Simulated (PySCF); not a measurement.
**Run report: GaNH5F, geometry relaxation**

GaNH5F, SMILES [NH3+][GaH2-][F], computed with PBE0-D3(BJ)/def2-SVP geometry optimisation, gas phase (PySCF 2.14.0).

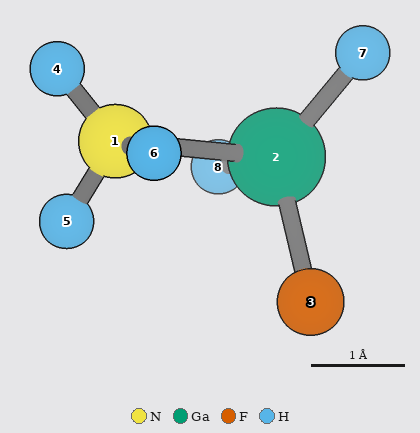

The input geometry (ball-and-stick view, seen at a tilt; atoms are numbered from 1 in the order of the input). Sticks mark near contacts.

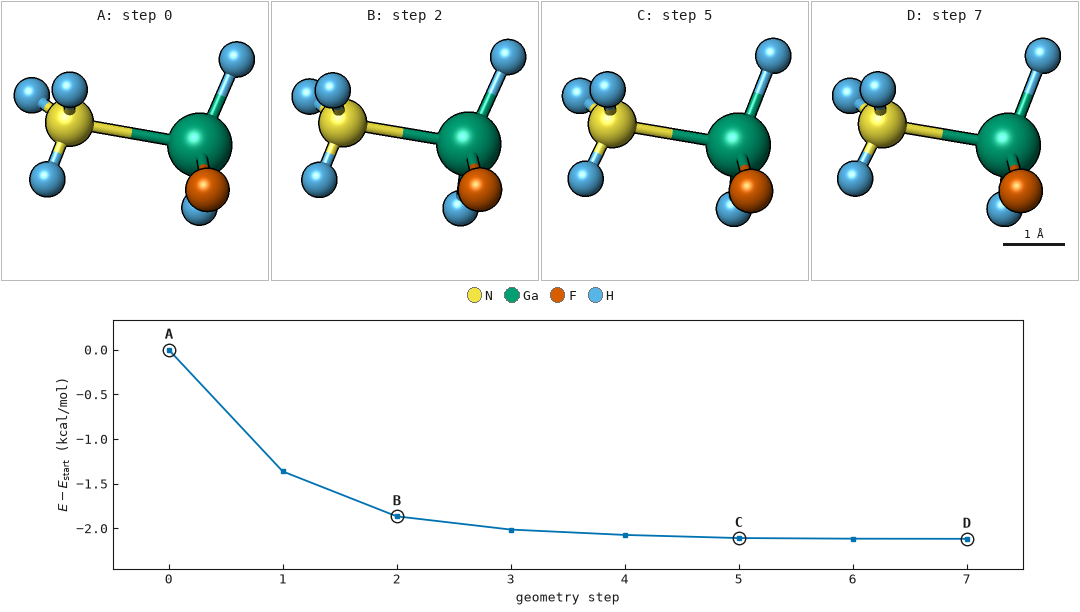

Frames of the relaxation (ball-and-stick view, seen at a tilt) above the curves, on which the letters mark them (steps are counted from 0).

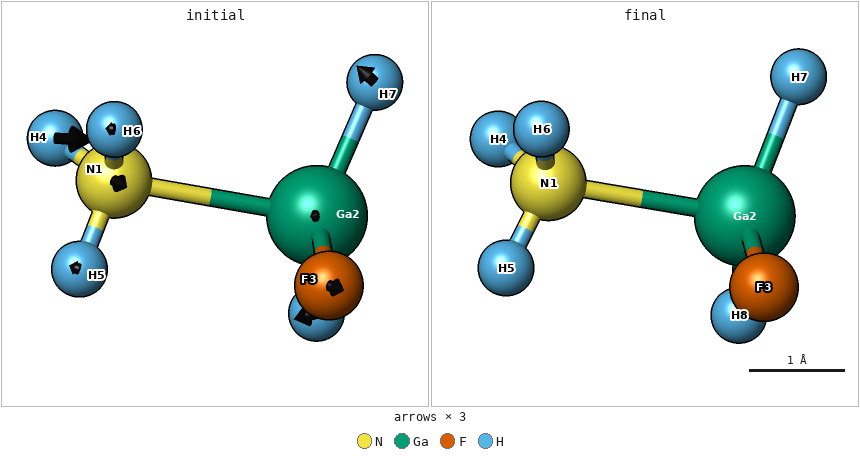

Before (left) and after (right) the relaxation, at one scale (ball-and-stick view, seen at a tilt). The black arrows give the displacements, magnified 3 times. H4 moves most after the best rigid fit: 0.14 Å. Largest moves by element: H 0.14 Å, N 0.07 Å, F 0.06 Å, Ga 0.03 Å. Among the contacts that change: N1–Ga2 2.201 → 2.133 Å, Ga2–H7 1.533 → 1.574 Å, Ga2–F3 1.758 → 1.788 Å, N1–H6 1.042 → 1.020 Å. Among the angles that change: Ga2–N1–H4 124.4° → 116.3°, Ga2–N1–H5 103.1° → 108.4°. After 7 geometry steps the energy has fallen by 2.12 kcal/mol. Largest force component: 1.6 eV/Å at the start, 0.0052 eV/Å at the end. (Atoms are counted from 1 in the order of the input.)

The input and output of the run follow.

The input:
```
{"job": {"xc": "PBE0", "basis": "def2-SVP", "d3": "d3bj", "grid": 1, "shake": 0.01, "kind": "geom"}, "charge": 0, "multiplicity": 1}
N      1.064930     0.036810     0.106980
Ga    -1.113320    -0.250220    -0.027790
F     -1.252000     1.315060    -0.815900
H      1.699700    -0.624800     0.514670
H      1.336940     0.225270    -0.869890
H      1.151730     0.949770     0.600740
H     -1.573760    -0.248420     1.434860
H     -1.259090    -1.422620    -0.996130
```

The first line tells a small driver script what to run in PySCF; the rest is the geometry in Å.

Launched with:
```bash
OMP_NUM_THREADS=1 python <driver script> task.json out
```

Log:
```
step   0  E = -2081.72962532  max force = 0.030458
step   1  E = -2081.73179620  max force = 0.011351
step   2  E = -2081.73259686  max force = 0.003984
step   3  E = -2081.73283319  max force = 0.002089
step   4  E = -2081.73292858  max force = 0.002004
step   5  E = -2081.73298442  max force = 0.001047
step   6  E = -2081.73299556  max force = 0.000518
step   7  E = -2081.73299832  max force = 0.000101
optimisation converged
```

Trajectory as extended XYZ (Å, eV, eV/Å), 8 frames, from step=0 to step=7:
```
8
Properties=species:S:1:pos:R:3:forces:R:3 step=0 energy=-56646.74842
N     1.0649    0.0368    0.1070   -0.7928   1.5662  -0.4815
Ga   -1.1133   -0.2502   -0.0278    0.3929  -0.2764   0.2544
F    -1.2520    1.3151   -0.8159    0.0316   0.7121  -0.3236
H     1.6997   -0.6248    0.5147    0.4091  -0.4890   0.2809
H     1.3369    0.2253   -0.8699    0.0018  -0.1814   0.4659
H     1.1517    0.9498    0.6007    0.0378  -0.8234  -0.3377
H    -1.5738   -0.2484    1.4349   -0.1007   0.0470   0.6202
H    -1.2591   -1.4226   -0.9961    0.0204  -0.5552  -0.4786
8
Properties=species:S:1:pos:R:3:forces:R:3 step=1 energy=-56646.80750
N     1.0111    0.0485    0.0532    0.1284  -0.3055  -0.0642
Ga   -1.1145   -0.1887    0.0512    0.0581   0.5057  -0.2472
F    -1.2506    1.4204   -0.7831   -0.0251  -0.5837   0.2883
H     1.5567   -0.7192    0.4475   -0.0561  -0.0554  -0.0618
H     1.2459    0.1170   -0.9369    0.0357  -0.0369  -0.0649
H     1.3602    0.9004    0.4801   -0.1377   0.3051   0.1747
H    -1.5380   -0.1714    1.5717    0.0298   0.0276  -0.1117
H    -1.2159   -1.4266   -0.9367   -0.0331   0.1431   0.0869
8
Properties=species:S:1:pos:R:3:forces:R:3 step=2 energy=-56646.82928
N     1.0190    0.0425    0.0491    0.1356  -0.0466  -0.0336
Ga   -1.1029   -0.1893    0.0466    0.0065   0.2049  -0.0680
F    -1.2665    1.4011   -0.7699   -0.0137  -0.1459   0.0494
H     1.5615   -0.7267    0.4440   -0.0300   0.0034  -0.0101
H     1.2642    0.1167   -0.9398    0.0286   0.0090   0.0278
H     1.3346    0.9064    0.4943   -0.1408  -0.0252   0.0056
H    -1.5248   -0.1554    1.5594    0.0281  -0.0095   0.0208
H    -1.2302   -1.4149   -0.9365   -0.0142   0.0099   0.0080
8
Properties=species:S:1:pos:R:3:forces:R:3 step=3 energy=-56646.83571
N     1.0213    0.0363    0.0443    0.0438  -0.0119  -0.0503
Ga   -1.0991   -0.1816    0.0418    0.0143  -0.0713   0.0213
F    -1.2750    1.3913   -0.7801   -0.0207   0.1074  -0.0387
H     1.5593   -0.7321    0.4452   -0.0106   0.0150   0.0174
H     1.2855    0.1231   -0.9383    0.0253   0.0203   0.0303
H     1.3006    0.9021    0.5080   -0.0419  -0.0323   0.0000
H    -1.4917   -0.1535    1.5621    0.0132   0.0117   0.0346
H    -1.2458   -1.4052   -0.9359   -0.0235  -0.0389  -0.0146
8
Properties=species:S:1:pos:R:3:forces:R:3 step=4 energy=-56646.83831
N     1.0252    0.0313    0.0393   -0.0272   0.0037  -0.0444
Ga   -1.0967   -0.1822    0.0354   -0.0109  -0.1024   0.0277
F    -1.2850    1.3929   -0.7791    0.0016   0.1031  -0.0465
H     1.5604   -0.7341    0.4482    0.0005   0.0058   0.0182
H     1.3075    0.1294   -0.9366    0.0268   0.0134   0.0142
H     1.2795    0.8966    0.5164    0.0019  -0.0109   0.0068
H    -1.4694   -0.1458    1.5623    0.0170  -0.0002   0.0216
H    -1.2666   -1.4078   -0.9386   -0.0097  -0.0124   0.0024
8
Properties=species:S:1:pos:R:3:forces:R:3 step=5 energy=-56646.83983
N     1.0249    0.0274    0.0335   -0.0447   0.0275  -0.0160
Ga   -1.0977   -0.1825    0.0293   -0.0056  -0.0538   0.0010
F    -1.2863    1.3972   -0.7837    0.0094   0.0232  -0.0031
H     1.5563   -0.7353    0.4517    0.0063  -0.0036   0.0076
H     1.3288    0.1372   -0.9343    0.0181   0.0019   0.0030
H     1.2587    0.8909    0.5243    0.0196  -0.0065   0.0002
H    -1.4400   -0.1444    1.5652    0.0036   0.0050  -0.0004
H    -1.2900   -1.4100   -0.9390   -0.0066   0.0063   0.0077
8
Properties=species:S:1:pos:R:3:forces:R:3 step=6 energy=-56646.84013
N     1.0243    0.0271    0.0314   -0.0267   0.0112  -0.0068
Ga   -1.0983   -0.1848    0.0279   -0.0037  -0.0084  -0.0013
F    -1.2841    1.3986   -0.7815    0.0070  -0.0044   0.0023
H     1.5552   -0.7349    0.4520    0.0040  -0.0040   0.0002
H     1.3350    0.1395   -0.9339    0.0091  -0.0036  -0.0020
H     1.2564    0.8894    0.5248    0.0100   0.0041   0.0045
H    -1.4341   -0.1431    1.5653    0.0019  -0.0014  -0.0014
H    -1.2994   -1.4115   -0.9388   -0.0016   0.0065   0.0045
8
Properties=species:S:1:pos:R:3:forces:R:3 step=7 energy=-56646.84021
N     1.0233    0.0273    0.0303   -0.0052   0.0048  -0.0005
Ga   -1.0990   -0.1851    0.0283    0.0020   0.0043  -0.0008
F    -1.2813    1.3990   -0.7807    0.0007  -0.0049   0.0032
H     1.5540   -0.7349    0.4511    0.0009  -0.0016  -0.0013
H     1.3362    0.1396   -0.9344    0.0017  -0.0029  -0.0009
H     1.2570    0.8891    0.5243    0.0015  -0.0003   0.0005
H    -1.4318   -0.1437    1.5663   -0.0003  -0.0006  -0.0005
H    -1.3034   -1.4109   -0.9381   -0.0012   0.0014   0.0004
```

Results in brief:

```json
{"quantity": "outcome", "value": "converged"}
{"quantity": "total energy", "value": "−2081.732998 hartree"}
{"quantity": "dipole moment", "value": "5.67 D"}
{"quantity": "point group", "value": "Cs"}
{"quantity": "hardware", "value": "1 CPU thread, shared host"}
{"quantity": "wall time", "value": "19 s"}
{"quantity": "peak memory", "value": "0.36 GiB"}
```

Hardware: one thread of Arm Neoverse V1. The machine was shared with other jobs.
